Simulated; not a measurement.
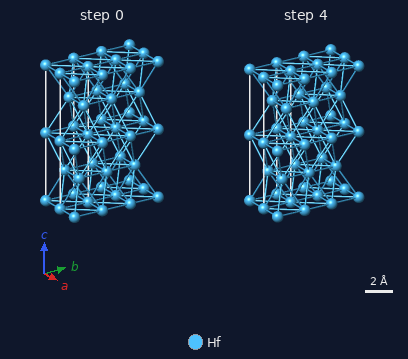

The structure of solid Hf (built on the dhcp_194 type) (coarse preliminary run) before (left) and after (right) a relaxation, at one scale.

Style: ball-and-stick. Shown: the cell of the calculation, repeated 2 × 3 × 1 with one cell outlined, slightly off an axis.

Case: dhcp type (P6_3/mmc, No. 194).

Method: DFT PBEsol, scalar-relativistic, plane waves, PAW. Set-up: plane-wave cutoff 420 eV; k-point mesh 6 × 6 × 2; occupations gaussian; smearing width 0.1 eV; no spin polarisation; cell and atoms relaxed; force threshold 0.04 eV/Å; at most 70 steps.

Describe what moved and what it gained.

No atom moves by more than 0.005 Å relative to the cell. Cell: a = b 3.243 → 3.142 Å (−3.1 %), c 10.460 → 10.128 Å (−3.2 %). Volume −9.1 %. Among the contacts that change: Hf–Hf 3.216 → 3.115 Å, Hf–Hf 3.243 → 3.142 Å. The space group stays P6_3/mmc (No. 194). The energy falls by 66.5 meV per atom in 3 accepted moves (4 points after the start). All forces vanish by symmetry, so only the cell relaxes. Pressure: −9.11 GPa at the start and −0.04 GPa at the end. The SCF was repeated once at an unchanged geometry on a basis and grid sized afresh for the cell, which shifted the energy by 0.5 meV per atom at most. The run took roughly 27 core-seconds on a shared host.
